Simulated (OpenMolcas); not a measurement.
# Run report: B$_{3}$N$_{3}$H$_{6}$, energy and gradient calculation (part 1 of 2)

B$_{3}$N$_{3}$H$_{6}$, computed with RI-MP2/pcseg-1, RHF (OpenMolcas 26.06).

The geometry comes from this level: GFN2-xTB.

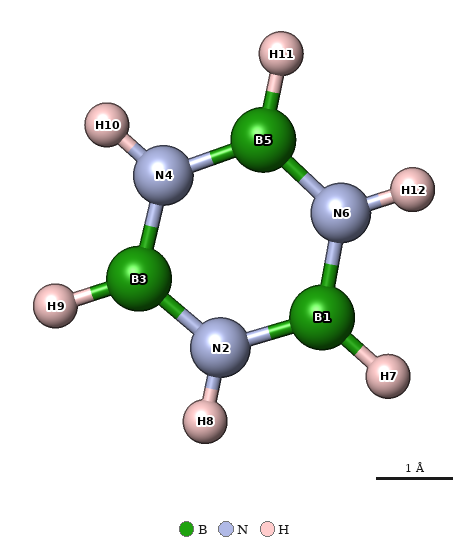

Figure 1. The structure (ball-and-stick view, seen on its broad side; atoms are numbered from 1 in the order of the input).

## Input
```
&GATEWAY
 BASLIB=$CurrDir
 COORD
 12
 bohr
 B     -1.36506256    -2.30147855     0.47713695
 N      0.98430165    -1.79575004     1.65844254
 B      2.38048800     0.44922569     1.23397226
 N      1.32341300     2.23097287    -0.46268054
 B     -1.01529315     1.85276308    -1.71044781
 N     -2.30790362    -0.43486378    -1.19493052
 H     -2.48011436    -4.18215289     0.86621266
 H      1.69406388    -3.09421866     2.85800289
 H      4.32620671     0.81566249     2.23989238
 H      2.28038921     3.84404309    -0.79723766
 H     -1.84475064     3.36607466    -3.10799476
 H     -3.97573810    -0.75027796    -2.06038729
 BASIS=pcseg-1
 GROUP=NoSym
 RICD
 CDTHRESHOLD=0.0001

&SEWARD

&SCF
 PRORBITALS=0

&MBPT2
 FROZEN=6
 GRDT

&ALASKA
```

Machine: 1 thread of Arm Neoverse V1, 24 GiB of memory available, shared host.

Command:
```bash
export MOLCAS_MEM=1860
pymolcas job.inp > job.log
```

## Output
```
--- Start Module: gateway ---

                                              &GATEWAY

                       available to each process: 1.9 GB of memory, 1 thread

 Basis Set     1 Label: B.PCSEG-1
 Basis set is read from library:.
 basistype.tbl is not found

 Basis Set     2 Label: N.PCSEG-1
 Basis set is read from library:.
 basistype.tbl is not found

 Basis Set     3 Label: B.PCSEG-1
 Basis set is read from library:.
 basistype.tbl is not found

 Basis Set     4 Label: N.PCSEG-1
 Basis set is read from library:.
 basistype.tbl is not found

 Basis Set     5 Label: B.PCSEG-1
 Basis set is read from library:.
 basistype.tbl is not found

 Basis Set     6 Label: N.PCSEG-1
 Basis set is read from library:.
 basistype.tbl is not found

 Basis Set     7 Label: H.PCSEG-1
 Basis set is read from library:.
 basistype.tbl is not found

++    Symmetry information:
      ---------------------

                    Character Table for C1

                             E
                    a        1  x, y, xy, Rz, z, xz, Ry, yz, Rx, I
--

++    Basis set information:
      ----------------------

      Basis set label: B.PCSEG-1.........

      Electronic valence basis set:
      ------------------
      Associated Effective Charge   5.000000 au
      Associated Actual Charge      5.000000 au
      Nuclear Model: Point charge

      Shell  nPrim  nBasis  Cartesian Spherical Contaminant
         s       8       3        X
         p       4       2        X
         d       1       1                 X

      Basis set label: N.PCSEG-1.........

      Electronic valence basis set:
      ------------------
      Associated Effective Charge   7.000000 au
      Associated Actual Charge      7.000000 au
      Nuclear Model: Point charge

      Shell  nPrim  nBasis  Cartesian Spherical Contaminant
         s       8       3        X
         p       4       2        X
         d       1       1                 X

      Basis set label: B.PCSEG-1.........

      Electronic valence basis set:
      ------------------
      Associated Effective Charge   5.000000 au
      Associated Actual Charge      5.000000 au
      Nuclear Model: Point charge

      Shell  nPrim  nBasis  Cartesian Spherical Contaminant
         s       8       3        X
         p       4       2        X
         d       1       1                 X

      Basis set label: N.PCSEG-1.........

      Electronic valence basis set:
      ------------------
      Associated Effective Charge   7.000000 au
      Associated Actual Charge      7.000000 au
      Nuclear Model: Point charge

      Shell  nPrim  nBasis  Cartesian Spherical Contaminant
         s       8       3        X
         p       4       2        X
         d       1       1                 X

      Basis set label: B.PCSEG-1.........

      Electronic valence basis set:
      ------------------
      Associated Effective Charge   5.000000 au
      Associated Actual Charge      5.000000 au
      Nuclear Model: Point charge

      Shell  nPrim  nBasis  Cartesian Spherical Contaminant
         s       8       3        X
         p       4       2        X
         d       1       1                 X

      Basis set label: N.PCSEG-1.........

      Electronic valence basis set:
      ------------------
      Associated Effective Charge   7.000000 au
      Associated Actual Charge      7.000000 au
      Nuclear Model: Point charge

      Shell  nPrim  nBasis  Cartesian Spherical Contaminant
         s       8       3        X
         p       4       2        X
         d       1       1                 X

      Basis set label: H.PCSEG-1.........

      Electronic valence basis set:
      ------------------
      Associated Effective Charge   1.000000 au
      Associated Actual Charge      1.000000 au
      Nuclear Model: Point charge

      Shell  nPrim  nBasis  Cartesian Spherical Contaminant
         s       4       2        X
         p       1       1        X
--

++    Molecular structure info:
      -------------------------

                    ************************************************
                    **** Cartesian Coordinates / bohr, angstrom ****
                    ************************************************

     Center  Label                x              y              z                     x              y              z
        1      B1              -1.365063      -2.301479       0.477137             -0.722360      -1.217890       0.252490
        2      N2               0.984302      -1.795750       1.658443              0.520870      -0.950270       0.877610
        3      B3               2.380488       0.449226       1.233972              1.259700       0.237720       0.652990
        4      N4               1.323413       2.230973      -0.462681              0.700320       1.180580      -0.244840
        5      B5              -1.015293       1.852763      -1.710448             -0.537270       0.980440      -0.905130
        6      N6              -2.307904      -0.434864      -1.194931             -1.221290      -0.230120      -0.632330
        7      H7              -2.480114      -4.182153       0.866213             -1.312420      -2.213100       0.458380
        8      H8               1.694064      -3.094219       2.858003              0.896460      -1.637390       1.512390
        9      H9               4.326207       0.815662       2.239892              2.289330       0.431630       1.185300
       10      H10              2.280389       3.844043      -0.797238              1.206730       2.034180      -0.421880
       11      H11             -1.844751       3.366075      -3.107995             -0.976200       1.781250      -1.644680
       12      H12             -3.975738      -0.750278      -2.060387             -2.103870      -0.397030      -1.090310

                    ***************************************
                    *    InterNuclear Distances / bohr    *
                    ***************************************

               1 B1            2 N2            3 B3            4 N4            5 B5            6 N6
    1 B1       0.000000
    2 N2       2.677827        0.000000
    3 B3       4.708325        2.677579        0.000000
    4 N4       5.352969        4.563842        2.677809        0.000000
    5 B5       4.708035        5.353452        4.708594        2.677594        0.000000
    6 N6       2.677501        4.564249        5.353709        4.563917        2.677655        0.000000
    7 H7       2.220733        4.280739        6.723866        7.573702        6.723473        4.280204
    8 H8       3.956667        1.904922        3.957859        6.286651        7.258373        6.286031
    9 H9       6.724167        4.280875        2.220804        4.280628        6.724016        7.574513
   10 H10      7.258153        6.286293        3.957350        1.905184        3.957357        6.286464
   11 H11      6.723424        7.574094        6.724086        4.280585        2.220642        4.280357
   12 H12      3.957383        6.286867        7.259010        6.286615        3.957589        1.905301

               7 H7            8 H8            9 H9           10 H10          11 H11          12 H12
    7 H7       0.000000
    8 H8       4.751273        0.000000
    9 H9       8.555183        4.753673        0.000000
   10 H10      9.478886        7.864098        4.751907        0.000000
   11 H11      8.554166        9.479015        8.554836        4.752350        0.000000
   12 H12      4.751804        7.863286        9.479813        7.863998        4.752152        0.000000

                    *******************************************
                    *    InterNuclear Distances / angstrom    *
                    *******************************************

               1 B1            2 N2            3 B3            4 N4            5 B5            6 N6
    1 B1       0.000000
    2 N2       1.417045        0.000000
    3 B3       2.491538        1.416914        0.000000
    4 N4       2.832669        2.415081        1.417036        0.000000
    5 B5       2.491385        2.832925        2.491681        1.416922        0.000000
    6 N6       1.416872        2.415296        2.833061        2.415121        1.416954        0.000000
    7 H7       1.175161        2.265269        3.558116        4.007830        3.557909        2.264986
    8 H8       2.093778        1.008041        2.094409        3.326753        3.840966        3.326424
    9 H9       3.558276        2.265341        1.175199        2.265211        3.558196        4.008260
   10 H10      3.840849        3.326563        2.094139        1.008180        2.094143        3.326654
   11 H11      3.557883        4.008038        3.558233        2.265188        1.175113        2.265068
   12 H12      2.094157        3.326867        3.841303        3.326733        2.094266        1.008242

               7 H7            8 H8            9 H9           10 H10          11 H11          12 H12
    7 H7       0.000000
    8 H8       2.514265        0.000000
    9 H9       4.527208        2.515535        0.000000
   10 H10      5.016011        4.161501        2.514601        0.000000
   11 H11      4.526670        5.016079        4.527024        2.514835        0.000000
   12 H12      2.514546        4.161072        5.016501        4.161448        2.514730        0.000000

                    **************************************
                    *    Valence Bond Angles / degree    *
                    **************************************
                          Atom centers                 Phi
                      2 N2       1 B1       6 N6       116.92
                      2 N2       1 B1       7 H7       121.55
                      6 N6       1 B1       7 H7       121.53
                      1 B1       2 N2       3 B3       123.09
                      1 B1       2 N2       8 H8       118.42
                      3 B3       2 N2       8 H8       118.49
                      2 N2       3 B3       4 N4       116.90
                      2 N2       3 B3       9 H9       121.56
                      4 N4       3 B3       9 H9       121.54
                      3 B3       4 N4       5 B5       123.10
                      3 B3       4 N4      10 H10      118.45
                      5 B5       4 N4      10 H10      118.46
                      4 N4       5 B5       6 N6       116.91
                      4 N4       5 B5      11 H11      121.55
                      6 N6       5 B5      11 H11      121.54
                      1 B1       6 N6       5 B5       123.08
                      1 B1       6 N6      12 H12      118.46
                      5 B5       6 N6      12 H12      118.46

           ***************************************************************
           *              Valence Dihedral Angles / degree               *
           ***************************************************************
                    Atom centers                       Phi1     Phi2     Theta
           6 N6       1 B1       2 N2       8 H8        116.92   118.42   179.93
           7 H7       1 B1       2 N2       8 H8        121.55   118.42    -0.07
           2 N2       1 B1       6 N6       5 B5        116.92   123.08     0.05
           2 N2       1 B1       6 N6      12 H12       116.92   118.46   179.96
           7 H7       1 B1       6 N6      12 H12       121.53   118.46    -0.04
           3 B3       2 N2       1 B1       6 N6        123.09   116.92    -0.02
           3 B3       2 N2       1 B1       7 H7        123.09   121.55   179.98
           1 B1       2 N2       3 B3       4 N4        123.09   116.90    -0.02
           1 B1       2 N2       3 B3       9 H9        123.09   121.56  -179.94
           8 H8       2 N2       3 B3       9 H9        118.49   121.56     0.11
           4 N4       3 B3       2 N2       8 H8        116.90   118.49  -179.97
           2 N2       3 B3       4 N4       5 B5        116.90   123.10     0.03
           2 N2       3 B3       4 N4      10 H10       116.90   118.45  -179.99
           9 H9       3 B3       4 N4      10 H10       121.54   118.45    -0.07
           5 B5       4 N4       3 B3       9 H9        123.10   121.54   179.95
           3 B3       4 N4       5 B5       6 N6        123.10   116.91    -0.01
           3 B3       4 N4       5 B5      11 H11       123.10   121.55   179.99
          10 H10      4 N4       5 B5      11 H11       118.46   121.55     0.01
           6 N6       5 B5       4 N4      10 H10       116.91   118.46  -179.99
           4 N4       5 B5       6 N6      12 H12       116.91   118.46  -179.95
          11 H11      5 B5       6 N6      12 H12       121.54   118.46     0.06
           5 B5       6 N6       1 B1       7 H7        123.08   121.53  -179.96
           1 B1       6 N6       5 B5       4 N4        123.08   116.91    -0.03
           1 B1       6 N6       5 B5      11 H11       123.08   121.54   179.97
--

            Nuclear Potential Energy            199.64136297 au

--- Stop Module: gateway /rc=_RC_ALL_IS_WELL_ ---

--- Start Module: seward ---

                                              &SEWARD

                       available to each process: 1.9 GB of memory, 1 thread

               SEWARD will generate:
                  Multipole Moment integrals up to order  2
                  Kinetic Energy integrals
                  Nuclear Attraction integrals (point charge)
                  One-Electron Hamiltonian integrals
                  Velocity integrals
                  Orbital angular momentum around ( -0.0000   0.0001   0.0002 )
                  Velocity quadrupole around ( -0.0000   0.0001   0.0002 )
                  RI decomposed two-electron repulsion integrals stored Cholesky style
                   - acCD auxiliary basis
                   - CD Threshold:   1.00E-04

                   Integrals are discarded if absolute value <: 1.00E-14
                   Integral cutoff threshold is set to       <: 1.00E-16

            Nuclear Potential Energy            199.64136297 au

      Basis set specifications :
      Symmetry species         a
      Basis functions          114

--- Stop Module: seward /rc=_RC_ALL_IS_WELL_ ---
--- Module seward spent 1 second ---

--- Start Module: scf ---

                                                &SCF

                       available to each process: 1.9 GB of memory, 1 thread

++    Input section:
      --------------

      Header of the integral files:

      Cartesian coordinates in angstrom:
      -----------------------------------------------------
      No.  Label        X            Y            Z
      -----------------------------------------------------
       1   B1        -0.72236000  -1.21789000   0.25249000
       2   N2         0.52087000  -0.95027000   0.87761000
       3   B3         1.25970000   0.23772000   0.65299000
       4   N4         0.70032000   1.18058000  -0.24484000
       5   B5        -0.53727000   0.98044000  -0.90513000
       6   N6        -1.22129000  -0.23012000  -0.63233000
       7   H7        -1.31242000  -2.21310000   0.45838000
       8   H8         0.89646000  -1.63739000   1.51239000
       9   H9         2.28933000   0.43163000   1.18530000
      10   H10        1.20673000   2.03418000  -0.42188000
      11   H11       -0.97620000   1.78125000  -1.64468000
      12   H12       -2.10387000  -0.39703000  -1.09031000
      -----------------------------------------------------
      Nuclear repulsion energy =  199.64136297
--

++    Orbital specifications:
      -----------------------
```

Time and hardware: the OpenMolcas run behind this (12 atoms in its input) took 24 s of wall time on one thread of Arm Neoverse V1. The machine was shared with other jobs.
